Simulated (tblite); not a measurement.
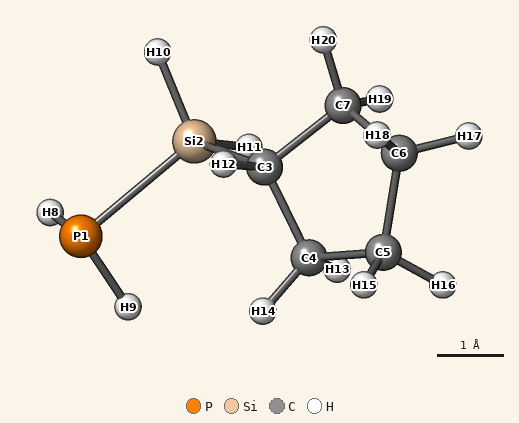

Figure 1. The structure as given in the input (ball-and-stick view, seen at a tilt; atoms are numbered from 1 in the order of the input).

# C$_{5}$H$_{13}$PSi: molecular dynamics (part 1 of 4)

The run: molecular dynamics of C$_{5}$H$_{13}$PSi. Method and program: GFN2-xTB Langevin dynamics, gas phase (tblite 0.8.0).

It belongs to a series of runs on one base structure; here: H on Si replaced by cPent.

### The program's output
```
t/fs     T/K      E/eV
    0.0   246.4   -587.38184
   25.0   161.5   -586.85082
   50.0   228.2   -587.03712
   75.0   173.9   -587.01195
  100.0   211.5   -586.96519
  125.0   192.9   -586.87987
  150.0   239.1   -586.84842
  175.0   252.4   -586.85805
  200.0   274.6   -586.76504
  225.0   290.7   -586.84217
  250.0   198.0   -586.76380
  275.0   310.4   -586.89783
  300.0   303.9   -586.77466
  325.0   328.6   -586.72388
  350.0   312.0   -586.75898
  375.0   221.6   -586.71870
  400.0   324.5   -586.79394
  425.0   344.8   -586.94501
  450.0   182.3   -586.66602
  475.0   197.4   -586.74510
  500.0   195.9   -586.93118
  525.0   203.3   -586.95659
  550.0   205.8   -586.89793
  575.0   253.4   -586.94834
  600.0   252.7   -586.94330
  625.0   278.9   -586.86867
  650.0   299.4   -586.99020
  675.0   215.3   -586.92894
  700.0   188.1   -586.91930
  725.0   295.7   -586.95551
  750.0   229.0   -586.79604
  775.0   241.1   -586.91011
  800.0   264.4   -586.92164
  825.0   295.3   -586.74421
  850.0   295.2   -586.71000
  875.0   305.4   -586.90372
  900.0   284.7   -586.91156
  925.0   215.5   -586.70630
  950.0   260.1   -586.79851
  975.0   208.6   -586.76310
 1000.0   257.5   -586.82769
```

### Trajectory as extended XYZ (Å, eV, eV/Å), 40 of the 41 frames kept, from step=0 to step=40
```
20
Properties=species:S:1:pos:R:3:forces:R:3 step=0 time_fs=0.0 energy=-587.38184 temperature=246.4
P     3.3260   -0.4860   -0.9696    0.0013  -0.0025   0.0023
Si    1.9109    0.5638    0.4173    0.0032   0.0015   0.0038
C     0.1743    0.4082   -0.3394    0.0041  -0.0023   0.0054
C    -0.3623   -1.0247   -0.3905    0.0025  -0.0017   0.0029
C    -1.8790   -0.8716   -0.5821   -0.0006  -0.0026  -0.0002
C    -2.2150    0.5720   -0.1630   -0.0041   0.0010  -0.0028
C    -0.9229    1.1330    0.4353   -0.0005  -0.0029  -0.0025
H     4.4128   -0.3934   -0.1211    0.0011   0.0054  -0.0007
H     3.0202   -1.7615   -0.5322   -0.0011  -0.0009  -0.0009
H     2.3263    1.9695    0.4921    0.0061  -0.0022  -0.0069
H     1.9067    0.0081    1.7798    0.0004   0.0031  -0.0011
H     0.1859    0.8041   -1.3614    0.0006  -0.0021   0.0062
H    -0.1593   -1.5282    0.5572    0.0004  -0.0020   0.0051
H     0.0991   -1.6093   -1.1866    0.0028   0.0078  -0.0050
H    -2.1542   -1.0397   -1.6232   -0.0016   0.0003  -0.0021
H    -2.4214   -1.5973    0.0231   -0.0065  -0.0042  -0.0029
H    -3.0415    0.6095    0.5454   -0.0019   0.0031   0.0039
H    -2.4983    1.1591   -1.0373   -0.0073   0.0054  -0.0028
H    -0.8573    0.8791    1.4946   -0.0007  -0.0002  -0.0027
H    -0.8561    2.2160    0.3418    0.0019  -0.0039   0.0010
20
Properties=species:S:1:pos:R:3:forces:R:3 step=1 time_fs=25.0 energy=-586.85082 temperature=161.5
P     3.3921   -0.4412   -0.9130   -0.4494  -0.4693  -0.2169
Si    1.8966    0.5256    0.4407   -0.8281  -0.1917   0.0453
C     0.1432    0.4236   -0.4144    0.4518   0.9928   0.4930
C    -0.3919   -0.9895   -0.3625    0.0773  -0.0663  -1.4946
C    -1.9112   -0.9089   -0.4709   -0.2062  -0.5860   0.9273
C    -2.2893    0.5242   -0.1556   -1.1814   2.1940   1.0428
C    -0.9617    1.2143    0.3506    0.2777   0.3558  -0.2537
H     4.2835   -0.5217    0.1202    0.3142  -0.2266   0.1702
H     2.9353   -1.7843   -0.7890    0.2642   0.6898   0.0969
H     2.3904    1.8817    0.6752   -0.0286   0.1315  -0.0741
H     1.7621   -0.0921    1.7977    0.0571   0.0832  -0.3535
H     0.2400    0.8025   -1.4524   -0.2809  -0.2305   0.4194
H    -0.1938   -1.3966    0.5876    0.5841  -0.5995   1.1407
H     0.0374   -1.6478   -1.1381   -0.0673   0.2657   0.2772
H    -2.2736   -1.2161   -1.4277   -0.2244  -0.1281  -0.6582
H    -2.2822   -1.6491    0.2857   -0.2575   0.7634  -0.6069
H    -3.1603    0.6027    0.6050    1.5295  -0.2678  -0.6729
H    -2.7317    1.1395   -0.9927    0.8086  -0.9270   0.2697
H    -0.8298    1.0377    1.4326   -0.1711  -0.0557  -0.4014
H    -0.8215    2.3532    0.2248   -0.6694  -1.7279  -0.1502
20
Properties=species:S:1:pos:R:3:forces:R:3 step=2 time_fs=50.0 energy=-587.03712 temperature=228.2
P     3.4274   -0.4276   -0.7918   -0.8935  -0.5664  -0.2656
Si    1.8178    0.5455    0.4580    0.0732   0.4277   0.0586
C     0.0980    0.4013   -0.3557    0.6192  -0.2302  -0.0834
C    -0.4476   -1.0256   -0.3404   -0.0915  -0.5497  -0.0617
C    -1.9925   -0.9088   -0.3258    0.2534  -0.7165   0.3205
C    -2.3125    0.5712   -0.1169    0.5775   0.7524  -0.3057
C    -0.9755    1.2496    0.2858   -0.3726   0.3678   0.6793
H     4.2918   -0.7048    0.2430   -0.0303  -0.1207   0.2164
H     2.7319   -1.6958   -0.7198    0.6805   0.7906  -0.0038
H     2.0552    2.0056    0.6536    0.1287  -0.4317  -0.0129
H     1.7313   -0.1729    1.7247    0.0235   0.0362   0.3137
H     0.2438    0.7214   -1.3719   -0.2192   0.1072  -0.7586
H    -0.0824   -1.5841    0.5504   -0.2871   0.3324  -0.4786
H    -0.1445   -1.5924   -1.2411    0.0976   0.2375   0.4764
H    -2.3733   -1.2261   -1.2819   -0.1926  -0.0556  -0.4972
H    -2.4100   -1.6656    0.3882    0.1526   1.1010  -0.1331
H    -3.1136    0.7720    0.5677   -0.2109  -0.1144   0.6925
H    -2.6388    1.0603   -1.0403    0.0872  -0.3727  -0.2351
H    -0.8374    1.1682    1.3679   -0.2124   0.0902   0.0834
H    -0.9047    2.3449    0.0416   -0.1833  -1.0852  -0.0051
20
Properties=species:S:1:pos:R:3:forces:R:3 step=3 time_fs=75.0 energy=-587.01195 temperature=173.9
P     3.4308   -0.4251   -0.6941    0.1699   0.8818   0.2538
Si    1.7647    0.5761    0.4588    0.2355  -0.2440   0.4009
C     0.0459    0.4065   -0.3675    1.6672  -0.8275   0.2615
C    -0.4619   -1.0453   -0.2545   -1.0612   0.9284   0.7832
C    -2.0422   -0.8352   -0.2674    0.9421  -2.2029  -0.3415
C    -2.2685    0.6404   -0.1564   -0.9688   0.2823   1.0127
C    -0.9778    1.2514    0.3214    0.0643  -0.7144   0.2942
H     4.0582   -0.8245    0.4704    0.0224  -0.1007  -0.1226
H     2.8443   -1.6181   -0.9067   -0.3676  -0.7365   0.0120
H     2.2221    1.9645    0.5111   -0.0444   0.1442   0.0164
H     1.6795    0.0901    1.8938   -0.0160   0.1572  -0.6455
H     0.1381    0.7256   -1.3972   -0.1733  -0.1435  -0.4543
H    -0.1637   -1.4443    0.7487   -0.2489   0.1049  -0.8566
H    -0.0728   -1.6799   -1.0394   -0.1352  -0.1251  -0.0498
H    -2.4837   -1.3257   -1.1678    0.2885   0.6296   0.4425
H    -2.4483   -1.4045    0.5849    0.0065   0.3775  -0.1767
H    -3.0789    0.8792    0.5296   -0.1959  -0.1322   0.2465
H    -2.5534    1.1088   -1.0641   -0.1268   0.1428  -1.2010
H    -0.8447    1.1611    1.4020   -0.2229   0.2827  -0.0795
H    -0.9074    2.2410   -0.0383    0.1647   1.2954   0.2037
20
Properties=species:S:1:pos:R:3:forces:R:3 step=4 time_fs=100.0 energy=-586.96519 temperature=211.5
P     3.3884   -0.4738   -0.6433    1.0911   0.5757  -0.0901
Si    1.8405    0.6258    0.4667   -0.9783   0.2265  -0.1939
C     0.0924    0.3726   -0.3265    0.3338   0.4457  -0.4739
C    -0.5235   -1.0147   -0.1113    0.5057   0.5155   0.0847
C    -2.0496   -0.8181   -0.2579    0.8786  -0.5388  -1.5808
C    -2.2858    0.7001   -0.1727   -0.9920  -0.2513  -0.2214
C    -0.9718    1.2218    0.3649    0.6485   0.5238  -0.9571
H     4.0718   -0.9440    0.4708   -0.0916   0.1100  -0.1336
H     2.7478   -1.6370   -0.8107   -0.5960  -0.8374  -0.0644
H     2.2400    2.0313    0.5970    0.0318   0.0156  -0.2223
H     1.5921    0.2139    1.8241    0.0920  -0.3179   0.6872
H     0.1310    0.6654   -1.3969   -0.1084  -0.4010   0.3409
H    -0.2612   -1.2917    0.9263   -0.1768  -0.3091  -0.5124
H    -0.1356   -1.7234   -0.8342    0.0792  -0.3112   0.1722
H    -2.3227   -1.3193   -1.2323   -0.1572   0.9146   0.7821
H    -2.5019   -1.3910    0.5060   -0.8422  -0.2946   0.8373
H    -3.1131    0.9573    0.5224    0.3345  -0.2146  -0.4714
H    -2.5479    1.1178   -1.1791    0.3592  -0.2669   0.8114
H    -0.8558    0.9425    1.4007   -0.3472   0.7223   0.4880
H    -0.8302    2.2843    0.1075   -0.0648  -0.3070   0.7176
20
Properties=species:S:1:pos:R:3:forces:R:3 step=5 time_fs=125.0 energy=-586.87987 temperature=192.9
P     3.3885   -0.5501   -0.6256   -1.0481  -0.5039   0.6465
Si    1.8061    0.6903    0.5278    0.8503  -0.8779   0.4202
C     0.0772    0.2953   -0.1623    0.0806   1.1119  -0.8881
C    -0.6043   -1.0735    0.0009    1.7429   0.6045  -1.3549
C    -2.0584   -0.8259   -0.2672   -0.4551  -0.3696   0.2471
C    -2.2650    0.7161   -0.2428   -0.6183  -0.5254  -0.8453
C    -0.9839    1.3154    0.3450    0.2181  -0.6948  -0.5040
H     4.0667   -0.9220    0.5257    0.1003   0.1742  -0.0830
H     2.5970   -1.7316   -0.4984    0.4204   0.5681  -0.2752
H     2.1728    2.0771    0.2840   -0.0554   0.2384  -0.0512
H     2.0344    0.4283    1.9999   -0.3151   0.0880  -0.5823
H     0.2014    0.5169   -1.2714   -0.2733  -0.3890   0.8520
H    -0.4296   -1.4410    0.9788    0.1857  -0.4370   0.9250
H    -0.1830   -1.7693   -0.7468   -0.0127   0.0693   0.4886
H    -2.3085   -1.2853   -1.2260   -0.3052   0.3691  -0.0101
H    -2.5662   -1.4205    0.5000   -0.6305   0.5899  -0.0918
H    -3.1744    0.9672    0.3356    0.4434   0.0980  -0.5312
H    -2.3630    1.0050   -1.3399   -0.1095   0.0705   1.4293
H    -1.0035    1.2511    1.4505   -0.0448   0.5184  -0.6205
H    -0.7834    2.3282   -0.0791   -0.1735  -0.7028   0.8289
20
Properties=species:S:1:pos:R:3:forces:R:3 step=6 time_fs=150.0 energy=-586.84842 temperature=239.1
P     3.3492   -0.5786   -0.5273   -0.7233  -0.0608  -1.1411
Si    1.8673    0.6908    0.5884   -0.3553  -0.6117  -0.3885
C     0.1284    0.2652   -0.0815   -1.1471   0.3146  -0.5913
C    -0.6167   -1.1034    0.1259    0.4125   1.2664  -0.7933
C    -2.1053   -0.8358   -0.2601    1.2403  -0.4926   2.1703
C    -2.2267    0.6908   -0.3844    0.3685  -1.1984   0.2065
C    -0.9996    1.2957    0.3057    0.1752  -1.7412  -0.4948
H     4.2333   -0.9367    0.4066    0.5502  -0.1658   0.9310
H     2.7326   -1.8361   -0.5204    0.0424   0.4512   0.1539
H     2.1387    2.0393    0.0927    0.1118   0.1099   0.1393
H     1.8916    0.5395    2.0178    0.1022   0.0489   0.6008
H     0.2807    0.4221   -1.1901   -0.3205  -0.3717   0.6991
H    -0.5696   -1.4144    1.1547    0.2135  -0.0535   0.3611
H    -0.1805   -1.8583   -0.5069    0.2233  -0.3436  -0.1056
H    -2.3777   -1.3188   -1.1546   -0.2630  -0.5703  -1.0393
H    -2.6592   -1.3345    0.5822   -0.1417   0.8964  -0.8033
H    -3.1626    0.9220    0.0403   -0.9974   0.9494   0.5400
H    -2.2589    0.8793   -1.4416    0.1634   0.5590  -0.4210
H    -1.1631    1.3147    1.3785    0.1519   0.0891   0.0714
H    -0.7766    2.2555   -0.0836    0.1931   0.9246  -0.0949
20
Properties=species:S:1:pos:R:3:forces:R:3 step=7 time_fs=175.0 energy=-586.85805 temperature=252.4
P     3.3402   -0.5455   -0.4836    0.1912  -0.5117   0.3101
Si    1.8454    0.6376    0.6133   -0.5479   1.2275   0.1988
C     0.1404    0.2890   -0.1670   -0.6210  -1.4542   0.8987
C    -0.5515   -1.0720    0.3022   -0.6307   2.2684   0.1246
C    -2.0411   -0.8545   -0.2131    1.6714  -0.2240  -0.5711
C    -2.2016    0.6978   -0.4819    1.0434  -2.8071   1.0830
C    -0.9804    1.2249    0.2211    0.2643   1.3150  -0.3906
H     4.0262   -0.7124    0.7159    0.1708  -0.1203  -0.3052
H     2.6122   -1.7166   -0.2854    0.2168   0.0089  -0.1112
H     2.2699    2.0690    0.4260   -0.1927  -0.4287  -0.0384
H     1.7767    0.5287    2.0848   -0.0050  -0.2273  -0.1086
H     0.2282    0.2994   -1.2675   -0.0260  -0.1850   0.3487
H    -0.5138   -1.1607    1.4205   -0.1360   0.2844  -0.9257
H    -0.0435   -1.9044   -0.0897    0.2758  -1.1223  -0.6744
H    -2.1525   -1.4019   -1.1638   -0.0830   0.1103   0.3838
H    -2.7097   -1.2770    0.5121   -0.4731   0.1046   0.2219
H    -3.1196    0.9827   -0.0794   -1.3560   0.8539   0.5956
H    -2.1801    0.8303   -1.5234    0.0759   0.4745  -1.2697
H    -1.1747    1.2436    1.2886    0.2582  -0.0351   0.1553
H    -0.7240    2.2245   -0.1095   -0.0964   0.4682   0.0743
20
Properties=species:S:1:pos:R:3:forces:R:3 step=8 time_fs=200.0 energy=-586.76504 temperature=274.6
P     3.2893   -0.6215   -0.4269    0.2038   0.1382   0.3380
Si    1.7401    0.6453    0.6916    0.8347  -1.5542   0.9258
C     0.1239    0.3086   -0.1904    0.3883  -1.4827   0.8725
C    -0.5458   -0.9928    0.3418    1.1324   0.5552   1.0815
C    -1.9606   -0.8787   -0.1596    0.1488  -1.4507  -1.5204
C    -2.1679    0.6079   -0.4211   -1.4935  -0.4014  -1.8946
C    -0.9527    1.2564    0.1027    0.0701   3.5138  -0.0741
H     4.2912   -0.6529    0.5543   -0.3210   0.2055  -0.2353
H     2.8791   -1.8905   -0.0440   -0.2047   0.1581   0.0087
H     2.0624    2.0331    0.6315    0.3083   0.7515   0.0051
H     1.7147    0.1433    2.1640   -0.1036   0.4975  -0.9830
H     0.2117    0.2618   -1.2685    0.2731  -0.3176  -0.3087
H    -0.5753   -1.0008    1.4755    0.2237   0.2917  -1.0436
H     0.0535   -1.8494    0.0775   -0.2248  -0.4976  -0.3948
H    -2.0620   -1.5142   -1.1149   -0.1655   0.9191   1.2685
H    -2.6001   -1.2692    0.5950   -0.8653  -0.3401   0.3140
H    -3.1041    0.9956    0.0241    0.4103  -0.1773  -0.4997
H    -2.1587    0.7103   -1.5507   -0.4896   0.2835   1.1155
H    -1.0863    1.4581    1.1556    0.2325  -0.0170   0.4993
H    -0.7513    2.2760   -0.3824   -0.3581  -1.0756   0.5253
20
Properties=species:S:1:pos:R:3:forces:R:3 step=9 time_fs=225.0 energy=-586.84217 temperature=290.7
P     3.2025   -0.6747   -0.3642   -0.0017  -0.8202   0.8857
Si    1.7964    0.6152    0.7926   -0.1390   0.9259  -1.2830
C     0.1349    0.3700   -0.1342   -0.3388  -0.0588  -0.4209
C    -0.5331   -0.9080    0.3816    1.9294  -1.2818  -0.2683
C    -1.9337   -0.8988   -0.1199   -1.1894  -0.3581   0.2609
C    -2.2996    0.5798   -0.3774   -0.3326  -0.0027  -0.3751
C    -1.0180    1.3823   -0.0330   -0.1966  -0.3571   0.7561
H     4.2989   -0.3241    0.3814    0.3407   0.4011  -0.1584
H     3.0154   -1.6650    0.6393   -0.0940   0.0594  -0.8091
H     2.3635    1.9625    0.9619   -0.1475   0.0847  -0.2704
H     1.7074    0.1685    2.1220   -0.2424  -0.5391   1.4017
H     0.3284    0.1764   -1.2193    0.0145   0.3076   0.5708
H    -0.5307   -1.0150    1.4489    0.1830   0.3698   0.7120
H     0.0676   -1.7967    0.0090   -0.6788   0.7117   0.2877
H    -1.9347   -1.5504   -1.0134   -0.7154   0.5216   0.3164
H    -2.6220   -1.2683    0.6755    0.3694  -0.2488  -0.8140
H    -3.1934    0.8994    0.2510    1.1197  -0.2891  -0.9224
H    -2.5454    0.6492   -1.4598   -0.0156   0.4126   0.7118
H    -1.0952    1.7371    1.0079    0.0620  -0.0998  -0.2599
H    -0.8865    2.2480   -0.6571    0.0732   0.2611  -0.3216
20
Properties=species:S:1:pos:R:3:forces:R:3 step=10 time_fs=250.0 energy=-586.76380 temperature=198.0
P     3.1756   -0.7601   -0.3038   -0.2282  -0.3359   0.0386
Si    1.7848    0.6382    0.8209    0.4179   0.1007   0.5874
C     0.1581    0.3432   -0.1139   -0.8825   1.6223  -1.1148
C    -0.4888   -0.8857    0.4400   -0.3185  -1.4413   0.4327
C    -1.9284   -0.9005   -0.0867   -0.7681   1.0640   1.3506
C    -2.3570    0.6090   -0.2710    1.6543  -0.1717   1.3906
C    -1.0090    1.4598   -0.0975   -0.3455  -2.6012   1.2895
H     4.3245   -0.0692   -0.0612    0.3165   0.2673   0.0766
H     3.5375   -1.7416    0.6258   -0.2928   0.3293  -0.0299
H     2.2994    2.0144    0.6029   -0.1123  -0.2683   0.1162
H     1.6942    0.3482    2.3320    0.0167   0.2306  -0.9859
H     0.3869    0.1846   -1.2109   -0.1472   0.0615   0.9271
H    -0.5245   -0.8535    1.5202    0.0649   0.1895   0.4606
H     0.0949   -1.8277    0.1984   -0.6952   0.9171  -0.0219
H    -1.8713   -1.4431   -0.9880   -0.5086  -0.3315  -1.2683
H    -2.7032   -1.3630    0.5819    0.9956   0.0509  -0.4434
H    -3.1067    0.9510    0.4877    0.6711  -0.4962  -0.5750
H    -2.7788    0.7245   -1.2314   -0.3768   0.3060  -1.0067
H    -1.0749    1.9553    0.8921    0.3247  -0.1860  -0.6442
H    -0.8982    2.1583   -0.8816    0.2139   0.6930  -0.5796
20
Properties=species:S:1:pos:R:3:forces:R:3 step=11 time_fs=275.0 energy=-586.89783 temperature=310.4
P     3.1662   -0.8435   -0.2511    0.1530   0.5710   0.3370
Si    1.7603    0.6432    0.7421    1.0999   0.0189   0.0237
C     0.1649    0.2934   -0.1529   -0.5903   0.7231  -0.8570
C    -0.5095   -0.8715    0.4845   -1.4087  -0.7283   1.2031
C    -1.9683   -0.8347   -0.0531    0.2548  -0.5086   0.9136
C    -2.2335    0.6541   -0.0789   -0.1689   0.3495  -0.7723
C    -0.8903    1.4031   -0.0532   -0.2925  -0.7287   0.2921
H     4.1540    0.1616   -0.4611   -0.2953  -0.6986   0.3370
H     3.6150   -1.2995    0.9967    0.2585   0.1985  -0.4034
H     2.2370    1.9999    0.4509   -0.0235   0.0776   0.0648
H     1.7415    0.4846    2.2249   -0.1283   0.0356  -0.4013
H     0.3042    0.0312   -1.2280    0.1332   0.3197   0.4961
H    -0.6085   -0.6895    1.5634    0.3317  -0.2390  -0.0036
H     0.0661   -1.7706    0.2999   -0.2811  -0.4095   0.0664
H    -1.9247   -1.2928   -1.0121   -0.2574  -0.0912  -1.0588
H    -2.8074   -1.3457    0.5017    1.2725   0.2282  -0.1155
H    -2.7903    0.9787    0.7724   -0.5593  -0.0541   0.6425
H    -2.8221    0.9077   -0.9435   -0.2573   0.1989  -0.5056
H    -0.8923    1.8696    0.9327    0.6498   0.3670  -0.2426
H    -0.8098    2.1173   -0.8552    0.1090   0.3701  -0.0161
20
Properties=species:S:1:pos:R:3:forces:R:3 step=12 time_fs=300.0 energy=-586.77466 temperature=303.9
P     3.1895   -0.8692   -0.1145    0.4069  -0.5682  -1.2247
Si    1.8646    0.6774    0.6651   -1.2874  -0.2632  -1.0687
C     0.1243    0.1636   -0.1130    1.4996   0.8304   1.1231
C    -0.5619   -0.9905    0.5614   -1.0109   0.1424   0.8764
C    -1.9671   -0.7643   -0.0384   -0.3634  -1.2827   0.1253
C    -2.2074    0.7312    0.0960   -0.7753  -0.3182  -1.0760
C    -0.8360    1.3283    0.0422    0.5294   0.6434  -1.6780
H     4.0664   -0.0235   -0.8591   -0.2350  -0.4736   0.8182
H     3.8989   -1.0630    1.0353    0.5444   0.2702   0.1037
H     2.4017    2.0091    0.4340   -0.1132   0.2715  -0.1127
H     1.6155    0.5136    2.0557   -0.0148  -0.0278   1.0236
H     0.1005   -0.1490   -1.1349    0.6886   0.2061  -0.9044
H    -0.5715   -0.9231    1.6649   -0.0493   0.0758  -0.4144
H    -0.1293   -1.9313    0.2805    0.1146  -0.5088  -0.0845
H    -1.8593   -1.0720   -1.0976   -0.4490   0.2472   0.3884
H    -2.7929   -1.3627    0.4130    0.6545   0.2950  -0.2124
H    -2.7121    0.9799    1.0023   -0.3839   0.0189   0.6833
H    -2.8073    1.1212   -0.7411   -0.0983  -0.2533   0.2877
H    -0.6348    1.9048    0.9179    0.2647   0.5489   0.3639
H    -0.7422    1.9301   -0.8961    0.0778   0.1458   0.9822
```

Timing: the tblite run behind this (20 atoms in its input) took 52 s of wall time on one thread of Intel Xeon at 2.5 GHz, with a peak memory of 0.18 GiB. The host was shared with other jobs.
